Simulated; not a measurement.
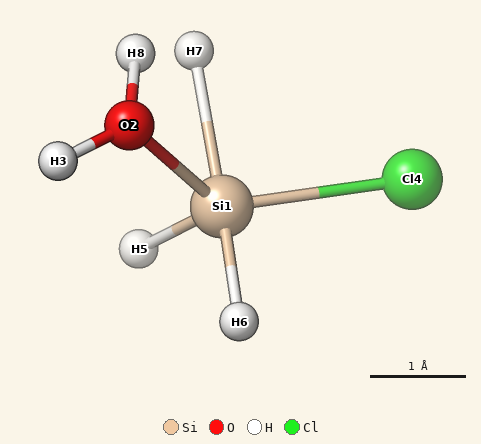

*The structure as given in the input (ball-and-stick view, seen at a tilt; atoms are numbered from 1 in the order of the input).*

Run report: SiH₅ClO, molecular dynamics (part 1 of 3)

- system: SiH₅ClO
- method: RKS PBE0/def2-SVP

It belongs to a series of runs on one base structure; here: dynamics from the highest image of the converged band. Figures and captions count atoms from 1; the log counts them from 0 in places.

## Input file
```yaml
crystal:
  periodic: [false, false, false]
  atoms:
    - { symbol: Si, position_ang: [0.14652, 0.038726, 0.042534] }
    - { symbol: O, position_ang: [-0.070085, 0.316114, 1.879968] }
    - { symbol: H, position_ang: [-0.911646, 0.30017, 2.363505] }
    - { symbol: Cl, position_ang: [1.806484, -0.743074, -0.963774] }
    - { symbol: H, position_ang: [-0.670091, 0.989541, -0.764364] }
    - { symbol: H, position_ang: [-0.668542, -1.218234, 0.112576] }
    - { symbol: H, position_ang: [1.14113, 1.336696, 0.569424] }
    - { symbol: H, position_ang: [0.596229, 1.181463, 1.504929] }
basis:
  gaussian: { orbitals: def2-SVP }
hamiltonian:
  xc: pbe0
md:
  timestep: 0.5
  n_steps: 200
  ensemble: nve
  temperature: 300.0
  initial_velocities: maxwell_boltzmann
  seed: 8263
```

Hardware: 1 thread of Arm Neoverse V2, 24 GiB of memory available, shared host.

Launch command:
```bash
dft run input.yaml --threads 1 --pin off --max-ram 2048MiB --backend cpu --events-out ev --progress --plain --runs-dir out
```

## Output
```
Engine: dft, aarch64-unknown-linux-gnu
Functional definition: PBE0
  parameter a = 0.25
  parameter kappa = 0.804
  parameter beta = 0.06672455060314922
  exchange = (1 - a)*pbe_x(kappa = kappa, mu = beta*pi^2/3) + a*exact_x
  correlation = pbe_c(beta = beta)
765 factors; integrals over basis functions are off by at most 3.4e-4 eV
mean field evaluation 1: about -22507.8919 eV, gradient 3.8e1 eV
mean field evaluation 2: about -22504.0422 eV, gradient 6.0e1 eV
mean field evaluation 4: about -22510.3732 eV, gradient 9.6e-1 eV
mean field evaluation 8: about -22510.3777 eV, gradient 1.0e-2 eV
mean field -22510.37773813 eV, -827.2411237944 hartree, gradient 1.1e-5 eV, S^2 0.000000; 0 other end points of the search recorded, 0 dependent functions left out
the calculation of the forces begins
reference -22510.37776076 eV, -827.2411246260 hartree; 22, 22 occupied and 53, 53 virtual orbitals, 765 factors
md step     0: t =     0.00 fs  T =   300.0 K  F+E_penalty+E_count = -22510.37773813 eV  E_kin = 0.232668 eV  conserved = -22510.14507014 eV  (23 SCF iters)
these checks for a lower state are left out or cut short: starts, cluster_reference, orbital_swaps, neighbouring_geometries, increment
765 factors; integrals over basis functions are off by at most 3.4e-4 eV
mean field evaluation 16: about -22510.3703 eV, gradient 2.3e-3 eV
mean field -22510.37186764 eV, -827.2409080576 hartree, gradient 3.7e-5 eV, S^2 0.000000; 0 other end points of the search recorded, 0 dependent functions left out
the calculation of the forces begins
reference -22510.37189031 eV, -827.2409088909 hartree; 22, 22 occupied and 53, 53 virtual orbitals, 765 factors
md step     1: t =     0.50 fs  T =   292.6 K  F+E_penalty+E_count = -22510.37186764 eV  E_kin = 0.226944 eV  conserved = -22510.14492371 eV  (23 SCF iters)
[... from here on the SCF iterations and repeated set-up lines of each step are left out, up to the last step ...]
md step     2: t =     1.00 fs  T =   273.2 K  F+E_penalty+E_count = -22510.35650768 eV  E_kin = 0.211878 eV  conserved = -22510.14462954 eV  (23 SCF iters)
md step     3: t =     1.50 fs  T =   247.4 K  F+E_penalty+E_count = -22510.33618839 eV  E_kin = 0.191879 eV  conserved = -22510.14430907 eV  (24 SCF iters)
md step     4: t =     2.00 fs  T =   221.6 K  F+E_penalty+E_count = -22510.31594141 eV  E_kin = 0.171880 eV  conserved = -22510.14406128 eV  (24 SCF iters)
md step     5: t =     2.50 fs  T =   200.8 K  F+E_penalty+E_count = -22510.29970393 eV  E_kin = 0.155758 eV  conserved = -22510.14394579 eV  (23 SCF iters)
md step     6: t =     3.00 fs  T =   187.4 K  F+E_penalty+E_count = -22510.28932517 eV  E_kin = 0.145341 eV  conserved = -22510.14398420 eV  (23 SCF iters)
md step     7: t =     3.50 fs  T =   180.6 K  F+E_penalty+E_count = -22510.28423194 eV  E_kin = 0.140079 eV  conserved = -22510.14415338 eV  (23 SCF iters)
md step     8: t =     4.00 fs  T =   177.2 K  F+E_penalty+E_count = -22510.28182812 eV  E_kin = 0.137447 eV  conserved = -22510.14438148 eV  (23 SCF iters)
md step     9: t =     4.50 fs  T =   173.0 K  F+E_penalty+E_count = -22510.27868552 eV  E_kin = 0.134134 eV  conserved = -22510.14455166 eV  (24 SCF iters)
md step    10: t =     5.00 fs  T =   164.8 K  F+E_penalty+E_count = -22510.27238249 eV  E_kin = 0.127839 eV  conserved = -22510.14454344 eV  (24 SCF iters)
md step    11: t =     5.50 fs  T =   153.4 K  F+E_penalty+E_count = -22510.26329361 eV  E_kin = 0.118977 eV  conserved = -22510.14431700 eV  (24 SCF iters)
md step    12: t =     6.00 fs  T =   143.2 K  F+E_penalty+E_count = -22510.25506284 eV  E_kin = 0.111076 eV  conserved = -22510.14398703 eV  (24 SCF iters)
md step    13: t =     6.50 fs  T =   140.5 K  F+E_penalty+E_count = -22510.25275557 eV  E_kin = 0.108970 eV  conserved = -22510.14378527 eV  (23 SCF iters)
md step    14: t =     7.00 fs  T =   148.9 K  F+E_penalty+E_count = -22510.25938147 eV  E_kin = 0.115500 eV  conserved = -22510.14388134 eV  (24 SCF iters)
md step    15: t =     7.50 fs  T =   166.6 K  F+E_penalty+E_count = -22510.27342151 eV  E_kin = 0.129201 eV  conserved = -22510.14422019 eV  (22 SCF iters)
md step    16: t =     8.00 fs  T =   187.0 K  F+E_penalty+E_count = -22510.28963637 eV  E_kin = 0.145068 eV  conserved = -22510.14456792 eV  (23 SCF iters)
md step    17: t =     8.50 fs  T =   203.5 K  F+E_penalty+E_count = -22510.30252946 eV  E_kin = 0.157819 eV  conserved = -22510.14471027 eV  (23 SCF iters)
md step    18: t =     9.00 fs  T =   212.8 K  F+E_penalty+E_count = -22510.30964075 eV  E_kin = 0.165053 eV  conserved = -22510.14458743 eV  (23 SCF iters)
md step    19: t =     9.50 fs  T =   217.0 K  F+E_penalty+E_count = -22510.31259301 eV  E_kin = 0.168309 eV  conserved = -22510.14428391 eV  (23 SCF iters)
md step    20: t =    10.00 fs  T =   221.8 K  F+E_penalty+E_count = -22510.31592367 eV  E_kin = 0.171982 eV  conserved = -22510.14394169 eV  (23 SCF iters)
md step    21: t =    10.50 fs  T =   233.7 K  F+E_penalty+E_count = -22510.32493075 eV  E_kin = 0.181240 eV  conserved = -22510.14369080 eV  (23 SCF iters)
md step    22: t =    11.00 fs  T =   257.9 K  F+E_penalty+E_count = -22510.34361766 eV  E_kin = 0.199996 eV  conserved = -22510.14362209 eV  (23 SCF iters)
md step    23: t =    11.50 fs  T =   295.9 K  F+E_penalty+E_count = -22510.37323410 eV  E_kin = 0.229453 eV  conserved = -22510.14378157 eV  (24 SCF iters)
md step    24: t =    12.00 fs  T =   344.8 K  F+E_penalty+E_count = -22510.41155995 eV  E_kin = 0.267398 eV  conserved = -22510.14416215 eV  (24 SCF iters)
md step    25: t =    12.50 fs  T =   397.6 K  F+E_penalty+E_count = -22510.45307762 eV  E_kin = 0.308394 eV  conserved = -22510.14468333 eV  (22 SCF iters)
md step    26: t =    13.00 fs  T =   445.0 K  F+E_penalty+E_count = -22510.49032021 eV  E_kin = 0.345150 eV  conserved = -22510.14517042 eV  (23 SCF iters)
md step    27: t =    13.50 fs  T =   478.7 K  F+E_penalty+E_count = -22510.51660732 eV  E_kin = 0.371227 eV  conserved = -22510.14538037 eV  (23 SCF iters)
md step    28: t =    14.00 fs  T =   495.8 K  F+E_penalty+E_count = -22510.52964544 eV  E_kin = 0.384519 eV  conserved = -22510.14512675 eV  (23 SCF iters)
md step    29: t =    14.50 fs  T =   502.3 K  F+E_penalty+E_count = -22510.53405388 eV  E_kin = 0.389573 eV  conserved = -22510.14448065 eV  (24 SCF iters)
md step    30: t =    15.00 fs  T =   510.8 K  F+E_penalty+E_count = -22510.53998628 eV  E_kin = 0.396129 eV  conserved = -22510.14385763 eV  (24 SCF iters)
md step    31: t =    15.50 fs  T =   532.7 K  F+E_penalty+E_count = -22510.55689479 eV  E_kin = 0.413127 eV  conserved = -22510.14376787 eV  (23 SCF iters)
md step    32: t =    16.00 fs  T =   569.7 K  F+E_penalty+E_count = -22510.58620796 eV  E_kin = 0.441851 eV  conserved = -22510.14435712 eV  (22 SCF iters)
md step    33: t =    16.50 fs  T =   611.3 K  F+E_penalty+E_count = -22510.61932666 eV  E_kin = 0.474080 eV  conserved = -22510.14524625 eV  (23 SCF iters)
md step    34: t =    17.00 fs  T =   641.2 K  F+E_penalty+E_count = -22510.64315912 eV  E_kin = 0.497295 eV  conserved = -22510.14586381 eV  (23 SCF iters)
md step    35: t =    17.50 fs  T =   648.1 K  F+E_penalty+E_count = -22510.64851893 eV  E_kin = 0.502628 eV  conserved = -22510.14589123 eV  (23 SCF iters)
md step    36: t =    18.00 fs  T =   631.4 K  F+E_penalty+E_count = -22510.63505427 eV  E_kin = 0.489669 eV  conserved = -22510.14538539 eV  (22 SCF iters)
md step    37: t =    18.50 fs  T =   600.9 K  F+E_penalty+E_count = -22510.61063642 eV  E_kin = 0.466014 eV  conserved = -22510.14462223 eV  (23 SCF iters)
md step    38: t =    19.00 fs  T =   571.7 K  F+E_penalty+E_count = -22510.58728864 eV  E_kin = 0.443394 eV  conserved = -22510.14389440 eV  (22 SCF iters)
md step    39: t =    19.50 fs  T =   558.5 K  F+E_penalty+E_count = -22510.57659732 eV  E_kin = 0.433183 eV  conserved = -22510.14341395 eV  (23 SCF iters)
md step    40: t =    20.00 fs  T =   571.1 K  F+E_penalty+E_count = -22510.58625553 eV  E_kin = 0.442961 eV  conserved = -22510.14329490 eV  (22 SCF iters)
md step    41: t =    20.50 fs  T =   611.9 K  F+E_penalty+E_count = -22510.61814688 eV  E_kin = 0.474582 eV  conserved = -22510.14356498 eV  (22 SCF iters)
md step    42: t =    21.00 fs  T =   675.3 K  F+E_penalty+E_count = -22510.66788823 eV  E_kin = 0.523722 eV  conserved = -22510.14416612 eV  (23 SCF iters)
md step    43: t =    21.50 fs  T =   749.0 K  F+E_penalty+E_count = -22510.72584650 eV  E_kin = 0.580911 eV  conserved = -22510.14493558 eV  (23 SCF iters)
md step    44: t =    22.00 fs  T =   817.8 K  F+E_penalty+E_count = -22510.77984897 eV  E_kin = 0.634252 eV  conserved = -22510.14559737 eV  (23 SCF iters)
md step    45: t =    22.50 fs  T =   868.7 K  F+E_penalty+E_count = -22510.81958400 eV  E_kin = 0.673761 eV  conserved = -22510.14582276 eV  (23 SCF iters)
md step    46: t =    23.00 fs  T =   897.6 K  F+E_penalty+E_count = -22510.84159334 eV  E_kin = 0.696179 eV  conserved = -22510.14541448 eV  (22 SCF iters)
md step    47: t =    23.50 fs  T =   912.2 K  F+E_penalty+E_count = -22510.85200206 eV  E_kin = 0.707454 eV  conserved = -22510.14454823 eV  (22 SCF iters)
md step    48: t =    24.00 fs  T =   928.1 K  F+E_penalty+E_count = -22510.86358779 eV  E_kin = 0.719779 eV  conserved = -22510.14380881 eV  (22 SCF iters)
md step    49: t =    24.50 fs  T =   958.4 K  F+E_penalty+E_count = -22510.88709394 eV  E_kin = 0.743315 eV  conserved = -22510.14377907 eV  (21 SCF iters)
md step    50: t =    25.00 fs  T =  1003.5 K  F+E_penalty+E_count = -22510.92279774 eV  E_kin = 0.778294 eV  conserved = -22510.14450399 eV  (21 SCF iters)
md step    51: t =    25.50 fs  T =  1050.1 K  F+E_penalty+E_count = -22510.95988010 eV  E_kin = 0.814436 eV  conserved = -22510.14544365 eV  (22 SCF iters)
md step    52: t =    26.00 fs  T =  1080.8 K  F+E_penalty+E_count = -22510.98422010 eV  E_kin = 0.838238 eV  conserved = -22510.14598232 eV  (22 SCF iters)
md step    53: t =    26.50 fs  T =  1085.2 K  F+E_penalty+E_count = -22510.98753255 eV  E_kin = 0.841655 eV  conserved = -22510.14587781 eV  (23 SCF iters)
md step    54: t =    27.00 fs  T =  1065.0 K  F+E_penalty+E_count = -22510.97125599 eV  E_kin = 0.825973 eV  conserved = -22510.14528284 eV  (23 SCF iters)
md step    55: t =    27.50 fs  T =  1031.5 K  F+E_penalty+E_count = -22510.94452085 eV  E_kin = 0.800007 eV  conserved = -22510.14451379 eV  (23 SCF iters)
md step    56: t =    28.00 fs  T =  1000.0 K  F+E_penalty+E_count = -22510.91939134 eV  E_kin = 0.775540 eV  conserved = -22510.14385183 eV  (22 SCF iters)
md step    57: t =    28.50 fs  T =   983.7 K  F+E_penalty+E_count = -22510.90639074 eV  E_kin = 0.762916 eV  conserved = -22510.14347436 eV  (22 SCF iters)
md step    58: t =    29.00 fs  T =   990.4 K  F+E_penalty+E_count = -22510.91155955 eV  E_kin = 0.768099 eV  conserved = -22510.14346064 eV  (23 SCF iters)
md step    59: t =    29.50 fs  T =  1020.3 K  F+E_penalty+E_count = -22510.93510102 eV  E_kin = 0.791292 eV  conserved = -22510.14380949 eV  (23 SCF iters)
md step    60: t =    30.00 fs  T =  1066.3 K  F+E_penalty+E_count = -22510.97140162 eV  E_kin = 0.826961 eV  conserved = -22510.14444015 eV  (22 SCF iters)
md step    61: t =    30.50 fs  T =  1115.7 K  F+E_penalty+E_count = -22511.01044851 eV  E_kin = 0.865282 eV  conserved = -22510.14516682 eV  (22 SCF iters)
md step    62: t =    31.00 fs  T =  1154.3 K  F+E_penalty+E_count = -22511.04092046 eV  E_kin = 0.895226 eV  conserved = -22510.14569461 eV  (21 SCF iters)
md step    63: t =    31.50 fs  T =  1172.3 K  F+E_penalty+E_count = -22511.05485950 eV  E_kin = 0.909158 eV  conserved = -22510.14570134 eV  (21 SCF iters)
md step    64: t =    32.00 fs  T =  1170.0 K  F+E_penalty+E_count = -22511.05246953 eV  E_kin = 0.907411 eV  conserved = -22510.14505815 eV  (21 SCF iters)
md step    65: t =    32.50 fs  T =  1160.0 K  F+E_penalty+E_count = -22511.04371211 eV  E_kin = 0.899642 eV  conserved = -22510.14406968 eV  (21 SCF iters)
md step    66: t =    33.00 fs  T =  1160.5 K  F+E_penalty+E_count = -22511.04345680 eV  E_kin = 0.900046 eV  conserved = -22510.14341069 eV  (21 SCF iters)
md step    67: t =    33.50 fs  T =  1183.6 K  F+E_penalty+E_count = -22511.06152153 eV  E_kin = 0.917917 eV  conserved = -22510.14360476 eV  (23 SCF iters)
md step    68: t =    34.00 fs  T =  1225.7 K  F+E_penalty+E_count = -22511.09512573 eV  E_kin = 0.950601 eV  conserved = -22510.14452482 eV  (23 SCF iters)
md step    69: t =    34.50 fs  T =  1270.3 K  F+E_penalty+E_count = -22511.13073591 eV  E_kin = 0.985222 eV  conserved = -22510.14551433 eV  (23 SCF iters)
md step    70: t =    35.00 fs  T =  1299.2 K  F+E_penalty+E_count = -22511.15360215 eV  E_kin = 1.007624 eV  conserved = -22510.14597803 eV  (23 SCF iters)
md step    71: t =    35.50 fs  T =  1303.5 K  F+E_penalty+E_count = -22511.15667416 eV  E_kin = 1.010904 eV  conserved = -22510.14576969 eV  (22 SCF iters)
md step    72: t =    36.00 fs  T =  1286.8 K  F+E_penalty+E_count = -22511.14311113 eV  E_kin = 0.997990 eV  conserved = -22510.14512158 eV  (23 SCF iters)
md step    73: t =    36.50 fs  T =  1261.8 K  F+E_penalty+E_count = -22511.12301389 eV  E_kin = 0.978631 eV  conserved = -22510.14438327 eV  (23 SCF iters)
md step    74: t =    37.00 fs  T =  1243.3 K  F+E_penalty+E_count = -22511.10810544 eV  E_kin = 0.964274 eV  conserved = -22510.14383192 eV  (23 SCF iters)
md step    75: t =    37.50 fs  T =  1242.5 K  F+E_penalty+E_count = -22511.10728009 eV  E_kin = 0.963660 eV  conserved = -22510.14362057 eV  (23 SCF iters)
md step    76: t =    38.00 fs  T =  1263.9 K  F+E_penalty+E_count = -22511.12402392 eV  E_kin = 0.980229 eV  conserved = -22510.14379502 eV  (22 SCF iters)
md step    77: t =    38.50 fs  T =  1303.9 K  F+E_penalty+E_count = -22511.15559488 eV  E_kin = 1.011279 eV  conserved = -22510.14431541 eV  (22 SCF iters)
md step    78: t =    39.00 fs  T =  1352.1 K  F+E_penalty+E_count = -22511.19369234 eV  E_kin = 1.048640 eV  conserved = -22510.14505277 eV  (23 SCF iters)
md step    79: t =    39.50 fs  T =  1393.7 K  F+E_penalty+E_count = -22511.22666073 eV  E_kin = 1.080896 eV  conserved = -22510.14576515 eV  (23 SCF iters)
md step    80: t =    40.00 fs  T =  1414.9 K  F+E_penalty+E_count = -22511.24346303 eV  E_kin = 1.097353 eV  conserved = -22510.14611002 eV  (23 SCF iters)
md step    81: t =    40.50 fs  T =  1409.6 K  F+E_penalty+E_count = -22511.23903551 eV  E_kin = 1.093262 eV  conserved = -22510.14577394 eV  (22 SCF iters)
md step    82: t =    41.00 fs  T =  1385.0 K  F+E_penalty+E_count = -22511.21886328 eV  E_kin = 1.074119 eV  conserved = -22510.14474432 eV  (22 SCF iters)
md step    83: t =    41.50 fs  T =  1360.6 K  F+E_penalty+E_count = -22511.19875081 eV  E_kin = 1.055225 eV  conserved = -22510.14352620 eV  (22 SCF iters)
md step    84: t =    42.00 fs  T =  1359.1 K  F+E_penalty+E_count = -22511.19698411 eV  E_kin = 1.054054 eV  conserved = -22510.14293056 eV  (23 SCF iters)
md step    85: t =    42.50 fs  T =  1391.2 K  F+E_penalty+E_count = -22511.22239240 eV  E_kin = 1.078985 eV  conserved = -22510.14340725 eV  (22 SCF iters)
md step    86: t =    43.00 fs  T =  1448.3 K  F+E_penalty+E_count = -22511.26787438 eV  E_kin = 1.123272 eV  conserved = -22510.14460237 eV  (22 SCF iters)
md step    87: t =    43.50 fs  T =  1508.3 K  F+E_penalty+E_count = -22511.31551648 eV  E_kin = 1.169814 eV  conserved = -22510.14570242 eV  (23 SCF iters)
md step    88: t =    44.00 fs  T =  1550.4 K  F+E_penalty+E_count = -22511.34852907 eV  E_kin = 1.202401 eV  conserved = -22510.14612831 eV  (22 SCF iters)
```

Cost: the PBE0/def2-SVP dynamics run behind this (8 atoms in its input) needed 6.2 min of wall time on one thread of Arm Neoverse V2. The machine was shared, so the time is rough. The program was a development build.
